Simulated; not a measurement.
# C₅H₈Si: what the fields show

Input file:

```
crystal:
  periodic: [false, false, false]
  atoms:
    - {symbol: C, position_ang: [-1.205865, 1.958394, -0.650679]}
    - {symbol: C, position_ang: [-2.582352, -0.855412, -1.119845]}
    - {symbol: C, position_ang: [-1.849741, -1.982129, -0.969841]}
    - {symbol: C, position_ang: [-0.785995, -1.959488, 0.068774]}
    - {symbol: C, position_ang: [-0.643451, -0.814203, 0.773547]}
    - {symbol: Si, position_ang: [-1.928086, 0.399268, 0.122747]}
    - {symbol: H, position_ang: [-0.456881, 1.694593, -1.413324]}
    - {symbol: H, position_ang: [-0.718062, 2.585682, 0.112682]}
    - {symbol: H, position_ang: [-1.994210, 2.559602, -1.131545]}
    - {symbol: H, position_ang: [-2.943075, 0.774918, 1.153953]}
    - {symbol: H, position_ang: [-3.385177, -0.777780, -1.856319]}
    - {symbol: H, position_ang: [-2.000499, -2.889499, -1.566048]}
    - {symbol: H, position_ang: [-0.166715, -2.850457, 0.224308]}
    - {symbol: H, position_ang: [0.109820, -0.703441, 1.556674]}
basis:
  gaussian:
    orbitals: def2-SVPD
hamiltonian:
  xc: {name: PBE0}
output: {forces: true, orbitals: {seedname: orbitals}}
```

Command:

```sh
dft run input.yaml --threads 2 --pin off --max-ram 4350MiB --events-out events.jsonl --progress --plain --runs-dir runs
```

Geometry: B3LYP-D3(BJ)/def2-SVP.

Method: isolated molecule in a Gaussian basis; Kohn-Sham density functional theory, functional PBE0.

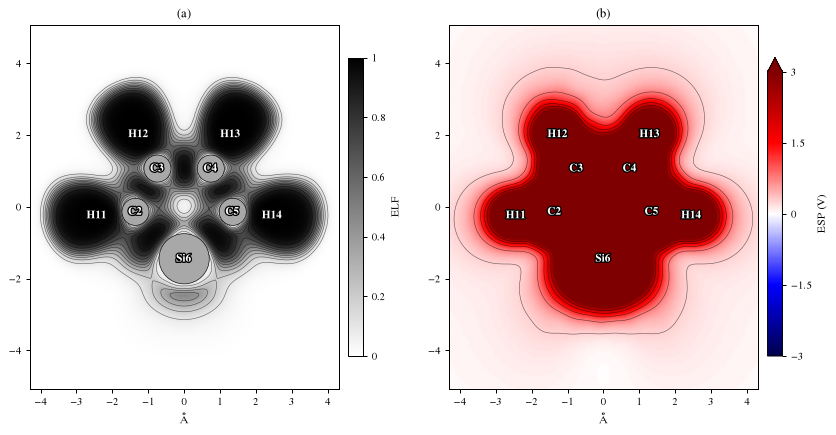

Figure 1. (a) electron localisation function; (b) electrostatic potential on the plane of atoms C3, C2 and H11. Grey discs cover the atomic cores in the ELF map.

Interpret the plot.

Answer.
- The section cuts through C, Si and H sites.
- C–C (1.35 Å): the ELF peaks at about 0.95 between the atoms (localised, covalent bonding).
- C–Si (1.88 Å): the ELF peaks at about 0.95 between the atoms; a shared electron pair.
- C–H (1.09 Å): the ELF climbs to about 1 towards the hydrogen, as it does in any bond to H (a covalent bond by its length).
- C–C (1.49 Å): the ELF peaks at about 0.95 between the atoms; a shared electron pair.
- The potential has no marked negative region in this plane.

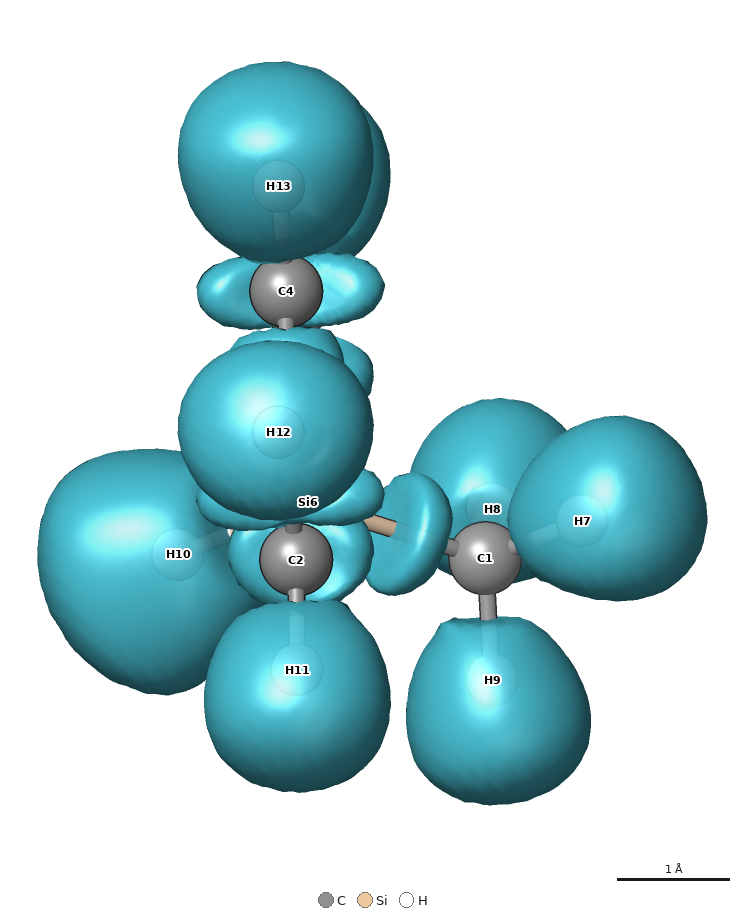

Figure 2. Isosurface of the ELF at 0.85 (cyan), seen at an oblique angle. Only the valence region is drawn (cores and ρ < 0.01 e/Å³ removed).

Describe the localisation domains.

Answer. The ELF exceeds this value in three regions between bonded C–C atoms (shared pairs), three regions between bonded C–Si atoms (shared pairs) and eight regions around hydrogen nuclei.

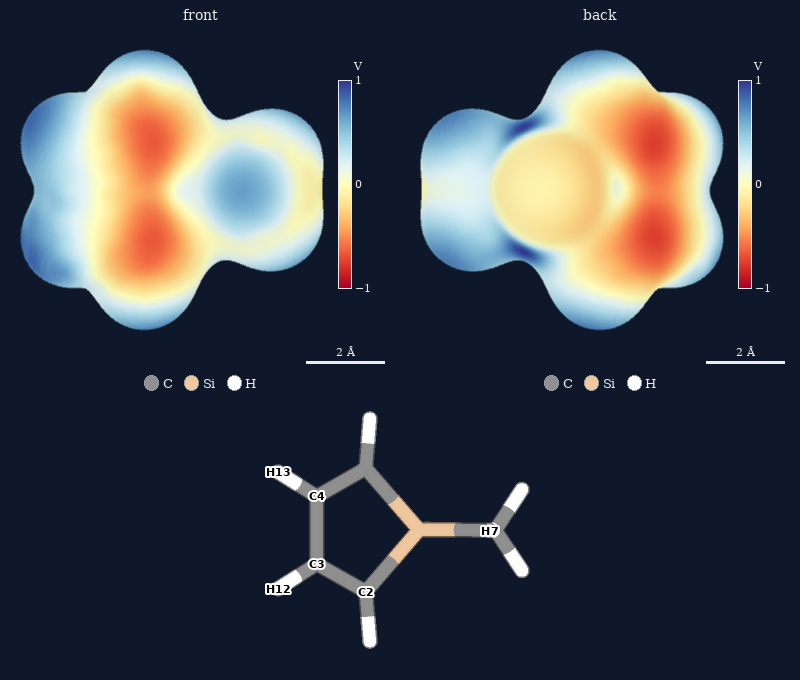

Figure 3. The electrostatic potential painted on the density surface at 0.002 e/bohr³, seen from the front and from behind; the colour scale runs from red (negative) to blue (positive). The bare structure is drawn below in the same view.

Describe the electrostatic potential map.

Answer. The most negative region (about −0.7 V, or −16 kcal/mol for a unit charge) lies over the π face of C2, C3, C4 and C5, the most positive (about +0.9 V, or +21 kcal/mol for a unit charge) over Si6.

Cost: the run behind this (14 atoms in its input) took 11 s (wall time) on 2 threads of Intel Xeon at 2.7 GHz. The host was shared, and the program was a development build.
